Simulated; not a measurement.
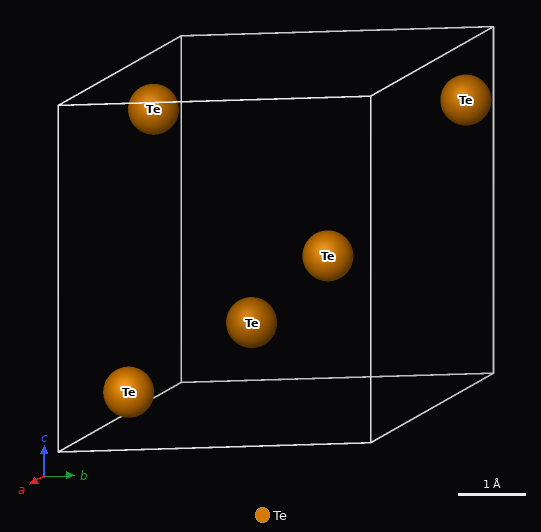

The figure gives a ball-and-stick picture of the atoms, viewed slightly off an axis. Thin lines show the conventional unit cell, with boundary atoms drawn in all their periodic places.

**How many atoms does the box hold, once sharing is allowed for?**

3 (tellurium), counting shared atoms by their share.

**Which of the Bravais lattices applies?**

Primitive hexagonal lattice; the crystal system is trigonal.

**What space-group symmetry does the structure have?**

P3_121 (No. 152), with Te on 3b.

**How do the bonded atoms link up through the crystal?**

The bonds build Te chains along [001].

Starting structure: a structure type known for this element. Earlier steps of the study may have refined or changed the cell and positions. It went into a calculation with the program.

At this level of theory the cell isn't at rest (compressed, at 14 GPa and forces up to 3.5 eV/Å), so its distances can differ from those at equilibrium, the more so the softer the solid.

Cost: the PBE single point behind this (3 atoms in its input) needed 3.2 s of wall time on 4 threads of AMD EPYC 7R43 (Zen 3), with a peak memory of 0.47 GiB. The host was shared, so the time is rough. The program was a development build.
